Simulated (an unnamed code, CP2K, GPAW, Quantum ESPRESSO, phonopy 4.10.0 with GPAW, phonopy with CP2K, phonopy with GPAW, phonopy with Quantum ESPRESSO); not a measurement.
# Si3Rh (Pm-3m): zone-centre modes from displaced atoms, part 2 of 3

Is this structure of Si3Rh (Pm-3m) stable at the zone centre, and do the programs agree?

Quantum ESPRESSO 7.5; DFT LDA, plane waves, GBRV ultrasoft pseudopotentials (first level; the others are named where they enter).

So far, highest optical zone-centre mode (no LO-TO term) (cm⁻¹): step 5 (from forces to phonons, Quantum ESPRESSO LDA (own cell)) 275.

The structure was built from a prototype and need not be the compound's stable phase.

**8. From forces to phonons, GPAW LDA (own cell)**

Level of this step: DFT LDA, scalar-relativistic, plane waves, GPAW PAW setups (phonopy 4.10.0 with GPAW).

Contents of phonons.py:

```python
import numpy as np
import phonopy

ph = phonopy.load('phonopy_disp.yaml', produce_fc=False, is_nac=False)
f = np.load('forces.npy')
ph.forces = f - f.mean(axis=1, keepdims=True)
ph.produce_force_constants()
ph.symmetrize_force_constants()
ph.run_qpoints([[0, 0, 0]])
print('THz', np.round(ph.qpoints.frequencies[0], 3))
ph.set_irreps([0, 0, 0], degeneracy_tolerance=0.05)
ph.show_irreps()
```

Command:

```sh
$ python phonons.py
```

The program printed:

```text
THz [-4.506 -4.506 -4.506 -0.     0.     0.     2.001  2.001  2.001  8.119
  8.119  8.119]

-------------------------------
  Irreducible representations
-------------------------------
q-point: [0. 0. 0.]
Point group: m-3m
Point group at q-point: m-3m

Original rotation matrices:

     1         2         3         4         5         6
 --------  --------  --------  --------  --------  --------
  1  0  0  -1  0  0   0 -1  0   0  1  0  -1  0  0   1  0  0
  0  1  0   0 -1  0   1  0  0  -1  0  0   0 -1  0   0  1  0
  0  0  1   0  0 -1   0  0  1   0  0 -1   0  0  1   0  0 -1

     7         8         9        10        11        12
 --------  --------  --------  --------  --------  --------
  0  1  0   0 -1  0   1  0  0  -1  0  0   0 -1  0   0  1  0
 -1  0  0   1  0  0   0 -1  0   0  1  0  -1  0  0   1  0  0
  0  0  1   0  0 -1   0  0 -1   0  0  1   0  0 -1   0  0  1

    13        14        15        16        17        18
 --------  --------  --------  --------  --------  --------
 -1  0  0   1  0  0   0  1  0   0 -1  0   0  0  1   0  0 -1
  0  1  0   0 -1  0   1  0  0  -1  0  0   1  0  0  -1  0  0
  0  0 -1   0  0  1   0  0 -1   0  0  1   0  1  0   0 -1  0

    19        20        21        22        23        24
 --------  --------  --------  --------  --------  --------
  0  0  1   0  0 -1   0  0  1   0  0 -1   0  0  1   0  0 -1
  0 -1  0   0  1  0  -1  0  0   1  0  0   0  1  0   0 -1  0
  1  0  0  -1  0  0   0 -1  0   0  1  0  -1  0  0   1  0  0

    25        26        27        28        29        30
 --------  --------  --------  --------  --------  --------
  0  0 -1   0  0  1   0  0 -1   0  0  1   0  0 -1   0  0  1
  1  0  0  -1  0  0   0 -1  0   0  1  0  -1  0  0   1  0  0
  0 -1  0   0  1  0  -1  0  0   1  0  0   0  1  0   0 -1  0

    31        32        33        34        35        36
 --------  --------  --------  --------  --------  --------
  0  0 -1   0  0  1   0  1  0   0 -1  0   1  0  0  -1  0  0
[...]
37        38        39        40        41        42
 --------  --------  --------  --------  --------  --------
[...]
43        44        45        46        47        48
 --------  --------  --------  --------  --------  --------
[...]
Transformation matrix:

 1.000  0.000  0.000
 0.000  1.000  0.000
 0.000  0.000  1.000

Rotation matrices after transformation matrix:

     E         i        C4        S4       C4^2       sgh
 --------  --------  --------  --------  --------  --------
[...]
C4        S4       C4^2       sgh       C2        sgd
 --------  --------  --------  --------  --------  --------
[...]
C4^2       sgh       C2        sgd       C3        S6
 --------  --------  --------  --------  --------  --------
[...]
C2        sgd       C3        S6        C4        S4
 --------  --------  --------  --------  --------  --------
[...]
C3        S6        C2        sgd       C3        S6
 --------  --------  --------  --------  --------  --------
[...]
C4        S4        C3        S6        C4        S4
 --------  --------  --------  --------  --------  --------
[...]
0  1  0   0 -1  0   0  0  1   0  0 -1   0  0  1   0  0 -1
  1  0  0  -1  0  0   1  0  0  -1  0  0   0 -1  0   0  1  0

    C3        S6        C2        sgd       C3        S6
 --------  --------  --------  --------  --------  --------
  0 -1  0   0  1  0  -1  0  0   1  0  0   0 -1  0   0  1  0
  0  0  1   0  0 -1   0  0  1   0  0 -1   0  0 -1   0  0  1
 -1  0  0   1  0  0   0  1  0   0 -1  0   1  0  0  -1  0  0

    C2        sgd       C3        S6        C4        S4
 --------  --------  --------  --------  --------  --------
 -1  0  0   1  0  0   0  1  0   0 -1  0   1  0  0  -1  0  0
  0  0 -1   0  0  1   0  0 -1   0  0  1   0  0 -1   0  0  1
  0 -1  0   0  1  0  -1  0  0   1  0  0   0  1  0   0 -1  0

Character table:

  1 (  -4.506): T1u
    ( 3,   0.0) ( 3, 180.0) ( 1,   0.0) ( 1, 180.0) ( 1, 180.0) ( 1,   0.0)
    ( 1,   0.0) ( 1, 180.0) ( 1, 180.0) ( 1,   0.0) ( 1, 180.0) ( 1,   0.0)
    ( 1, 180.0) ( 1,   0.0) ( 1, 180.0) ( 1,   0.0) ( 0,   0.0) ( 0,   0.0)
    ( 1, 180.0) ( 1,   0.0) ( 0,   0.0) ( 0,   0.0) ( 1,   0.0) ( 1, 180.0)
    ( 0,   0.0) ( 0,   0.0) ( 1, 180.0) ( 1,   0.0) ( 0,   0.0) ( 0,   0.0)
    ( 1,   0.0) ( 1, 180.0) ( 0,   0.0) ( 0,   0.0) ( 1,   0.0) ( 1, 180.0)
    ( 0,   0.0) ( 0,   0.0) ( 1, 180.0) ( 1,   0.0) ( 0,   0.0) ( 0,   0.0)
    ( 1, 180.0) ( 1,   0.0) ( 0,   0.0) ( 0,   0.0) ( 1,   0.0) ( 1, 180.0)

  4 (  -0.000): T1u
    ( 3,   0.0) ( 3, 180.0) ( 1,   0.0) ( 1, 180.0) ( 1, 180.0) ( 1,   0.0)
    ( 1,   0.0) ( 1, 180.0) ( 1, 180.0) ( 1,   0.0) ( 1, 180.0) ( 1,   0.0)
    ( 1, 180.0) ( 1,   0.0) ( 1, 180.0) ( 1,   0.0) ( 0,   0.0) ( 0,   0.0)
    ( 1, 180.0) ( 1,   0.0) ( 0,   0.0) ( 0,   0.0) ( 1,   0.0) ( 1, 180.0)
    ( 0,   0.0) ( 0,   0.0) ( 1, 180.0) ( 1,   0.0) ( 0,   0.0) ( 0,   0.0)
    ( 1,   0.0) ( 1, 180.0) ( 0,   0.0) ( 0,   0.0) ( 1,   0.0) ( 1, 180.0)
    ( 0,   0.0) ( 0,   0.0) ( 1, 180.0) ( 1,   0.0) ( 0,   0.0) ( 0,   0.0)
    ( 1, 180.0) ( 1,   0.0) ( 0,   0.0) ( 0,   0.0) ( 1,   0.0) ( 1, 180.0)

  7 (   2.001): T2u
[...]
10 (   8.119): T1u
    ( 3,   0.0) ( 3, 180.0) ( 1,   0.0) ( 1, 180.0) ( 1, 180.0) ( 1,   0.0)
    ( 1,   0.0) ( 1, 180.0) ( 1, 180.0) ( 1,   0.0) ( 1, 180.0) ( 1,   0.0)
    ( 1, 180.0) ( 1,   0.0) ( 1, 180.0) ( 1,   0.0) ( 0,   0.0) ( 0,   0.0)
    ( 1, 180.0) ( 1,   0.0) ( 0,   0.0) ( 0,   0.0) ( 1,   0.0) ( 1, 180.0)
    ( 0,   0.0) ( 0,   0.0) ( 1, 180.0) ( 1,   0.0) ( 0,   0.0) ( 0,   0.0)
    ( 1,   0.0) ( 1, 180.0) ( 0,   0.0) ( 0,   0.0) ( 1,   0.0) ( 1, 180.0)
    ( 0,   0.0) ( 0,   0.0) ( 1, 180.0) ( 1,   0.0) ( 0,   0.0) ( 0,   0.0)
    ( 1, 180.0) ( 1,   0.0) ( 0,   0.0) ( 0,   0.0) ( 1,   0.0) ( 1, 180.0)
```

Numbers from this step:

* highest optical zone-centre mode (no LO-TO term): 270.8 cm⁻¹
* lowest optical zone-centre mode: -150.3 cm⁻¹

No LO-TO term; unit eigenvectors of the mass-weighted matrix. Modes at Γ, with each element's share of the kinetic energy (negative means imaginary):

```tsv
mode	frequency (cm⁻¹)	symmetry	Rh %	Si %
1	-150.3	T1u	41	59
2	-150.3	T1u	41	59
3	-150.3	T1u	41	59
4	0.0	T1u	55	45
5	0.0	T1u	55	45
6	0.0	T1u	55	45
7	66.7	T2u	0	100
8	66.7	T2u	0	100
9	66.7	T2u	0	100
10	270.8	T1u	4	96
11	270.8	T1u	4	96
12	270.8	T1u	4	96
```

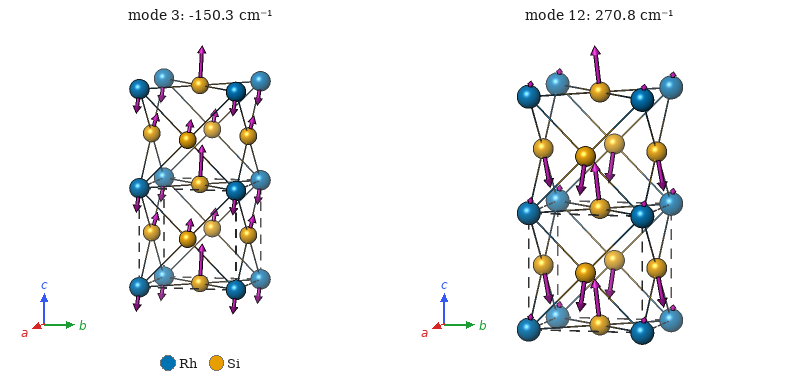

Displacement patterns of modes 3 and 12 at Γ; arrows are exaggerated. 1×1×2 cells are drawn. Some periodic images of atoms are drawn too.

The highest optical mode goes from 275 cm⁻¹ in the first level to 271 cm⁻¹, in a cell 0.9 % larger, which alone would push it that way.

**9. Side by side: Quantum ESPRESSO LDA GBRV ultrasoft 40 (own cell) and GPAW LDA 500 (own cell)**

Both runs label their modes, so like is set beside like.

Numbers from this step:

```yaml
root_mean_square_difference: 5.71 cm⁻¹
largest_difference: 8.95 cm⁻¹
```

Optical modes, paired by symmetry label. Frequencies side by side, by row:

```tsv
q (reciprocal lattice)	mode	Quantum ESPRESSO LDA GBRV ultrasoft 40 (own cell) (cm⁻¹)	GPAW LDA 500 (own cell) (cm⁻¹)
0 0 0	1	-150	-150.3
0 0 0	2	-150	-150.3
0 0 0	3	-150	-150.3
0 0 0	7	75.69	66.74
0 0 0	8	75.69	66.74
0 0 0	9	75.69	66.74
0 0 0	10	275	270.8
0 0 0	11	275	270.8
0 0 0	12	275	270.8
```

The largest difference on the solved modes is 8.9 cm⁻¹, 3.3 % of the first level's highest frequency, on a mode that goes from 76 to 67 cm⁻¹.

**10. The level's own cell, CP2K PBEsol DZVP-MOLOPT-SR-GTH**

A level has its own equilibrium cell, which is sought here; levels that aren't relaxed below take the first one's cell. Gaussian orbitals (DZVP-MOLOPT-SR-GTH) carry the states and a plane-wave grid the density; both limit the forces.

This step: DFT PBEsol, Gaussian and plane waves, DZVP-MOLOPT-SR-GTH basis, GTH pseudopotentials (CP2K 2026.2).

Contents of relax.py:

```python
import os
import numpy as np
from ase.io import read, write
from ase.units import Rydberg
from ase.calculators.cp2k import CP2K
from ase.constraints import FixSymmetry
from ase.optimize import BFGS
from ase.filters import FrechetCellFilter

INP = '''&FORCE_EVAL
 &DFT
  &XC
   &XC_FUNCTIONAL 
    &PBE
     PARAMETRIZATION PBESOL
    &END
   &END
  &END
  &MGRID
   REL_CUTOFF 60
  &END
  &QS
   EPS_DEFAULT 1E-12
  &END
  &KPOINTS
   SCHEME MONKHORST-PACK 12 12 12
   GAMMA_CENTERED T
  &END
  &SCF
   EPS_SCF 2E-8
   SCF_GUESS ATOMIC
   ADDED_MOS 8
   &DIAGONALIZATION
   &END
   &MIXING
    METHOD BROYDEN_MIXING
    ALPHA 0.2
    NBUFFER 10
   &END
   &SMEAR
    METHOD FERMI_DIRAC
    ELECTRONIC_TEMPERATURE 1160
   &END
  &END
 &END
&END'''

def calculator(label):
    return CP2K(command='mpirun -n 4 cp2k.psmp -s', label=label, xc=None, basis_set='DZVP-MOLOPT-SR-GTH', basis_set_file='BASIS_MOLOPT',
                potential_file='GTH_POTENTIALS', pseudo_potential='GTH-PBE', cutoff=800 * Rydberg, max_scf=200,
                stress_tensor=True, print_level='MEDIUM', inp=INP)

atoms = read('POSCAR')
atoms.set_constraint(FixSymmetry(atoms, symprec=1e-3))
atoms.calc = calculator('relax')
opt = BFGS(FrechetCellFilter(atoms), trajectory='relax.traj')
if not opt.run(fmax=0.002, steps=80):
    raise RuntimeError('relaxation not converged')
print('cell', atoms.cell.cellpar().round(4), 'volume per atom', round(atoms.get_volume() / len(atoms), 4))
```

Contents of POSCAR:

```
Rh Si
 1.0000000000000000
     3.7736448999999994    0.0000000000000000    0.0000000000000000
     0.0000000000000000    3.7736448999999994    0.0000000000000000
     0.0000000000000000    0.0000000000000000    3.7736448999999994
 Rh  Si 
   1   3
Direct
  0.0000000000000000  0.0000000000000000  0.0000000000000000
  0.0000000000000000  0.5000000000000000  0.5000000000000000
  0.5000000000000000  0.0000000000000000  0.5000000000000000
  0.5000000000000000  0.5000000000000000  0.0000000000000000
```

Command:

```sh
$ python relax.py
```

The program printed:

```text
[clock times left out]
Step          Energy          fmax
BFGS:    0    -3320.308535        0.392233
BFGS:    1    -3320.314675        0.338329
BFGS:    2    -3320.332913        0.010391
BFGS:    3    -3320.332931        0.000295
cell [ 3.8134  3.8134  3.8134 90.     90.     90.    ] volume per atom 13.8633
```

The steps of the relaxation:

```tsv
step	energy less that of the first step (eV)	volume (Å³)
1	0.0000	53.74
2	-0.0061	53.96
3	-0.0244	55.41
4	-0.0244	55.45
```

```tsv
conventional cell, symmetrised	before	after	change
a (Å)	3.774	3.813	+1.1 %
b (Å)	3.774	3.813	+1.1 %
c (Å)	3.774	3.813	+1.1 %
volume (Å³/atom)	13.43	13.86	+3.2 %
```

The relaxed structure:

```
Rh Si
1.0
     3.81337    0.00000    0.00000
     0.00000    3.81337    0.00000
     0.00000    0.00000    3.81337
Rh Si
1 3
Direct
  0.00000 0.00000 0.00000
  0.00000 0.50000 0.50000
  0.50000 0.00000 0.50000
  0.50000 0.50000 0.00000
```

Numbers from this step:

- volume per atom: 13.86 Å³

Its volume is 3.2 % above that of the first level.

**11. Forces on displaced atoms, CP2K PBEsol DZVP-MOLOPT-SR-GTH (own cell)**

Contents of forces.py:

```python
import os
import numpy as np
from ase.io import read, write
from ase.units import Rydberg
from ase.calculators.cp2k import CP2K
from glob import glob

INP = '''&FORCE_EVAL
 &DFT
  &XC
   &XC_FUNCTIONAL 
    &PBE
     PARAMETRIZATION PBESOL
    &END
   &END
  &END
  &MGRID
   REL_CUTOFF 60
  &END
  &QS
   EPS_DEFAULT 1E-12
  &END
  &KPOINTS
   SCHEME MONKHORST-PACK 12 12 12
   GAMMA_CENTERED T
  &END
  &SCF
   EPS_SCF 2E-8
   SCF_GUESS ATOMIC
   ADDED_MOS 8
   &DIAGONALIZATION
   &END
   &MIXING
    METHOD BROYDEN_MIXING
    ALPHA 0.2
    NBUFFER 10
   &END
   &SMEAR
    METHOD FERMI_DIRAC
    ELECTRONIC_TEMPERATURE 1160
   &END
  &END
 &END
&END'''

def calculator(label):
    return CP2K(command='mpirun -n 4 cp2k.psmp -s', label=label, xc=None, basis_set='DZVP-MOLOPT-SR-GTH', basis_set_file='BASIS_MOLOPT',
                potential_file='GTH_POTENTIALS', pseudo_potential='GTH-PBE', cutoff=800 * Rydberg, max_scf=200,
                stress_tensor=False, print_level='MEDIUM', inp=INP)

forces = []
for name in sorted(glob('POSCAR-*')):
    atoms = read(name, format='vasp')
    atoms.calc = calculator(name.replace('POSCAR', 'disp'))
    forces.append(atoms.get_forces())
    print(name, 'energy', round(atoms.get_potential_energy(), 6), 'eV  largest force', round(float(abs(forces[-1]).max()), 5), 'eV/A', flush=True)
    atoms.calc.close()
np.save('forces.npy', np.array(forces))
```

Contents of POSCAR:

```
Rh Si
 1.0000000000000000
     3.8133692000000008    0.0000000000000000    0.0000000000000000
     0.0000000000000000    3.8133692000000008    0.0000000000000000
     0.0000000000000000    0.0000000000000000    3.8133692000000008
 Rh  Si 
   1   3
Direct
  0.0000000000000000  0.0000000000000000  0.0000000000000000
  0.0000000000000000  0.5000000000000000  0.5000000000000000
  0.5000000000000000  0.0000000000000000  0.5000000000000000
  0.5000000000000000  0.5000000000000000  0.0000000000000000
```

Contents of displace.py:

```python
import phonopy
from phonopy.interface.calculator import read_crystal_structure, write_supercells_with_displacements

cell, info = read_crystal_structure('POSCAR', interface_mode='vasp')
ph = phonopy.Phonopy(cell, supercell_matrix=[1, 1, 1], primitive_matrix='P')
ph.generate_displacements(distance=0.02)
write_supercells_with_displacements('vasp', ph.supercell, ph.supercells_with_displacements)
ph.save('phonopy_disp.yaml')
print(len(ph.supercells_with_displacements), 'displaced supercells of', len(ph.supercell), 'atoms')
```

Command:

```sh
$ python displace.py
$ python forces.py
```

The program printed:

```text
POSCAR-001 energy -3320.333334 eV  largest force 0.07749 eV/A
POSCAR-002 energy -3320.3325 eV  largest force 0.05481 eV/A
```

Numbers from this step:

* net force left over, by displaced cell: 2.00e-5, 2.00e-5 eV/Å

The largest force components lie between 0.055 and 0.077 eV/Å.

(Continued in part 3 of 3.)

[Host names and launcher messages were left out of these logs when they were recorded.]

[Logs are printed without paths, hosts, clocks, repeated set-up lines and the standing remarks that a program may print on its own settings, such as how far it seeks lower states.]

[Hosts, paths, dates, database ids (printed as entryN), source tags and the programs' standing remarks are cut or masked in the printed files.]
